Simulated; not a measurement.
ThSeO: single-point calculation

The run: single-point calculation of ThSeO (P4/nmm, 6 atoms in the cell). Method and program: DFT, PBE, plane waves, PAW, no spin polarisation.

The structure was built on a prototype by a generator; it need not be a known phase. Figures and captions count atoms from 1; the log counts them from 0 in places.

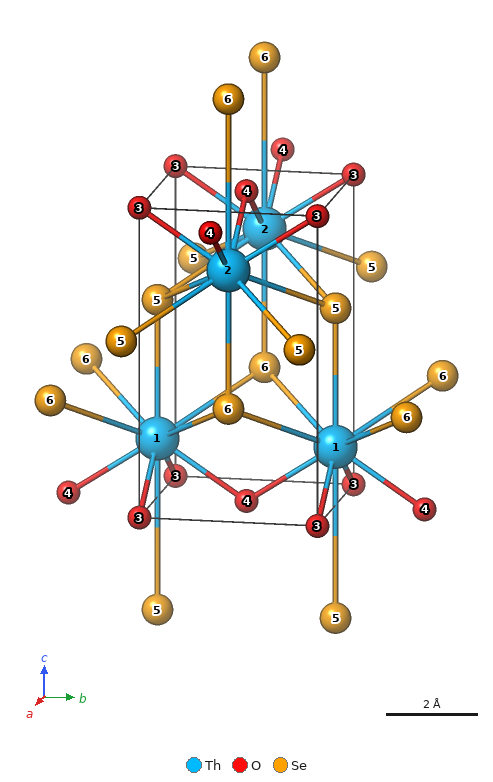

**Figure 1.** The structure as given in the input (ball-and-stick view of the cell of the calculation, seen slightly off an axis; bonded neighbours outside the cell are drawn too; atoms are numbered from 1 in the order of the input).

Summary

```tsv
quantity	value
outcome	converged
space group (tolerance 0.01 Å)	P4/nmm (129)
electrons treated	68
free energy	−38552.8611 eV
Fermi energy	13.749 eV
pressure	1.26 GPa
largest force (length of the vector)	0.003 eV/Å
hardware	8 threads of Arm Neoverse V1, 24 GiB of memory available, shared host
wall time	0.85 s (CPU time 5.2 s)
peak memory	0.54 GiB
```

Notes

Settings chosen away from the usual ones: scf.occupations.method = "methfessel_paxton", scf.occupations.width = 0.2, kpoints.mp_grid.shift = [0.5, 0.5, 0.5], scf.initial_density.chi_scale = 0.1. These settings are looser than, or depart from, a standard set-up, so the numbers are not reference values for this system. Spin–orbit coupling is left out, which matters for Th.

Input file
```yaml
crystal:
  lattice:
    - [4.028085034965, 7.971223521291e-35, 0.0]
    - [7.971223521291e-35, 4.028085034965, 0.0]
    - [0.0, 0.0, 7.064633980847]
  atoms:
    - { symbol: Th, position: [0.5, 7.054957226291e-37, 0.188179926208] }
    - { symbol: Th, position: [9.066204700748e-36, 0.5, 0.8118200737921] }
    - { symbol: O, position: [-3.656104905117e-36, 5.768694306581e-37, 1.086677053061e-34] }
    - { symbol: O, position: [0.5, 0.5, 4.346708212243e-34] }
    - { symbol: Se, position: [0.5, -3.211759532853e-36, 0.6357754087846] }
    - { symbol: Se, position: [-5.760898773734e-36, 0.5, 0.3642245912154] }
basis:
  ecutwfc: 420
  ecutrho_ratio: 4
kpoints:
  mp_grid: { grid: [6, 6, 4], shift: [0.5, 0.5, 0.5] }
hamiltonian:
  xc: pbe
scf:
  occupations: { method: methfessel_paxton, width: 0.2 }
  initial_density: { chi_scale: 0.1 }
output:
  forces: true
  stress: true
```

Command:
```bash
dft run input.yaml --threads 8 --pin off --max-ram 12288MiB --backend cpu --events-out ev --progress --plain --runs-dir out
```

Log
```
Engine: dft, aarch64-unknown-linux-gnu
Pseudopotentials: kind: paw
Pseudopotential: Th, paw, valence charge 12, recommended cutoff 420 eV (normal), Th.paw
Pseudopotential: O, paw, valence charge 6, recommended cutoff 420 eV (normal), O.paw
Pseudopotential: Se, paw, valence charge 16, recommended cutoff 420 eV (normal), Se.paw
Functional definition: PBE
  parameter kappa = 0.804
  parameter beta = 0.06672455060314922
  exchange = pbe_x(kappa = kappa, mu = beta*pi^2/3)
  correlation = pbe_c(beta = beta)
Crystal: 6 atoms, lattice volume = 114.627 Å³
Basis set: ecut = 420 eV, 2239 PW (Γ), exchange–correlation on 54×54×96 points (8 copies of the dense FFT grid, shifted against one another)
Bands: 40, of which v1, the nominal top of the filled ones, is band 34 counted from 1 (33 counted from 0)
Symmetry: 16 space group operations
Space group: P4/nmm (ITA 129), of the structure as read, at distance tolerance 4.9e-5 Å
k-points: 12 of 144
Non-local potential: Th, projectors of the file, l = 0: 3, l = 1: 2, l = 2: 2, l = 3: 3
Non-local potential: O, projectors of the file, l = 0: 2, l = 1: 2, l = 2: 1
Non-local potential: Se, projectors of the file, l = 0: 2, l = 1: 2, l = 2: 3, l = 3: 1
PAW form: soft (Blöchl's): semilocal exchange-correlation on the pseudo side does not see the compensation charge
PAW one-centre angular grid: Th, 590 points (default); XC on 64 Gauss nodes
PAW one-centre angular grid: O, 110 points (default); XC on 64 Gauss nodes
PAW one-centre angular grid: Se, 590 points (default); XC on 64 Gauss nodes
Initial density: superposition of atomic densities (chi_scale 0.1, normalization cell, long waves kept (reshape's long-wave potential 0.06 eV rms))
Initial wavefunctions: pseudopotential atomic-orbital guess
Functional: x = pbe(κ = 0.804, μ = 0.2195149727645171), c = pbe(β = 0.06672455060314922)
SCF iter   1: F=—  HF=-38553.326229 eV  |F-HF|=—  |Δ(HF+E_count)|=         —  Δρ=4.93e-2  dr2=2.92e0  ethr=3.10e-3  ⟨swp⟩=4.3  Hψ=1667  notcnv=0
preconditioner: auto → Resta (q_TF=auto, 2.501 Å⁻¹)  ε∞=5.3  [insulator: Δε(μ)=0.837 eV  Ē_g=11.120 eV  σ=0.200 eV  W_gap=1.01  n_scr=36 (ndim 8)  ℏωp=23.0 eV  f_vac=0.000  D(μ)=-0.03/eV (n_scr^D=0)  ε∞_Penn≈5.3]
SCF iter   2: F=—  HF=-38552.912945 eV  |F-HF|=—  |Δ(HF+E_count)|=   4.13e-1  S|Δr|=    0.00e0  Δρ=2.41e-2  dr2=5.67e-1  ethr=3.10e-3  ⟨swp⟩=3.5  Hψ=890  notcnv=0  defer=18
SCF iter   3: F=—  HF=-38552.863578 eV  |F-HF|=—  |Δ(HF+E_count)|=   4.94e-2  S|Δr|=    0.00e0  Δρ=1.35e-2  dr2=1.79e-1  ethr=8.34e-4  ⟨swp⟩=2.0  Hψ=708  notcnv=0  defer=18
SCF iter   4: F=—  HF=-38552.858741 eV  |F-HF|=—  |Δ(HF+E_count)|=   4.84e-3  S|Δr|=    0.00e0  Δρ=2.28e-3  dr2=5.73e-3  ethr=2.64e-4  ⟨swp⟩=2.1  Hψ=714  notcnv=0  defer=18
SCF iter   5: F=—  HF=-38552.860675 eV  |F-HF|=—  |Δ(HF+E_count)|=   1.93e-3  S|Δr|=    0.00e0  Δρ=7.92e-4  dr2=7.67e-4  ethr=8.43e-6  ⟨swp⟩=2.5  Hψ=979  notcnv=0  defer=16
SCF iter   6: F=—  HF=-38552.861058 eV  |F-HF|=—  |Δ(HF+E_count)|=   3.83e-4  S|Δr|=    0.00e0  Δρ=2.61e-4  dr2=5.86e-5  ethr=1.13e-6  ⟨swp⟩=2.0  Hψ=870  notcnv=0  defer=16
SCF iter   7: F=—  HF=-38552.861069 eV  |F-HF|=—  |Δ(HF+E_count)|=   1.14e-5  S|Δr|=    0.00e0  Δρ=7.46e-5  dr2=5.44e-6  ethr=8.62e-8  ⟨swp⟩=2.0  Hψ=876  notcnv=0  defer=16
SCF iter   8: F=—  HF=-38552.861073 eV  |F-HF|=—  |Δ(HF+E_count)|=   3.58e-6  S|Δr|=    0.00e0  Δρ=1.63e-5  dr2=2.82e-7  ethr=7.99e-9  ⟨swp⟩=2.0  Hψ=870  notcnv=0  defer=16
SCF iter   9: F=-38552.861073 eV  HF=-38552.861073 eV  |F-HF|=6.43e-9  |Δ(HF+E_count)|=   2.51e-7  S|Δr|=    0.00e0  Δρ=2.98e-6  dr2=9.75e-9  ethr=1.69e-10  ⟨swp⟩=4.7  Hψ=1682  notcnv=0
SCF 1 converged in 9 iterations: F = -38552.861073 eV  dr2 = 9.75e-9
  greatest PAW one-centre occupation: 1.000 electrons in one spin orbital (limit 2), on the Se atom at site 5 (counted from 0), in its partial waves of l = 2
SCF converged after 9 iterations
Stability not checked: this state was not tested for a lower state beside it, because cold or Methfessel-Paxton smearing, or corrected tetrahedra, fill the levels in a way that the test cannot read (fill_not_monotonic; see scf.lower_state_search)
Free energy (F): -38552.861073 eV
Harris-Foulkes:  -38552.861073 eV  (|F-HF|=6.43e-9)
Internal energy: -38552.861077 eV  (E = F + TS)
E sigma→0 (E₀):  -38552.861074 eV
Entropy (-TS):   0.000003 eV (0.001 meV/atom)
Fermi energy:    13.748557 eV
Step filling:    the computed levels leave a gap of 1.2964 eV = 6.5 smearing widths at the electron count; against every level under it full and every level over it empty, smearing changes F+E_penalty+E_count by +1.58e-4 meV and its σ→0 estimate by -7.08e-4 meV
--- Per-component energies (eV) ---
  E_band       = -584.550516
  E_kinetic    = 1046.408161
  E_local      = -5714.192589  (includes V_loc(G=0)·N_el)
  E_nonlocal   = -780.514326
  E_hartree    = 2667.294675
  E_xc         = -1138.933104
  E_vxc        = -746.436211  (∫ρ·V_xc dr)
  E_paw        = -28234.631729  (= ΣΔE_a)
  E_vpaw       = 275.589947  (= ΣTr[D̂ρ^β])
  E_aug_tail   = 0.003672  (compensation charges beyond the density's cutoff)
  E_ewald      = -6398.295837
  E_smearing   = 0.000003  (= −TS)
  E_closure    = -0.000000  (closes the sum)
  Σ components = -38552.861073   (vs F -38552.861073, Δ=0.00e0)
--- Forces (eV/Å), atoms counted from 1 ---
  atom   1  Th     0.00000000     0.00000000    -0.00062475
  atom   2  Th     0.00000000     0.00000000     0.00062475
  atom   3  O      0.00000000     0.00000000    -0.00000000
  atom   4  O      0.00000000     0.00000000     0.00000000
  atom   5  Se     0.00000000     0.00000000     0.00288820
  atom   6  Se     0.00000000     0.00000000    -0.00288820
  max |Σ_I F_I| component: 8.33e-17 eV/Å
--- Stress (GPa, compression-positive) ---
        1.248082       0.000000       0.000000
        0.000000       1.248082       0.000000
        0.000000       0.000000       1.292927
  P = ⅓ Tr σ = 1.2630 GPa (12.630 kbar)
```
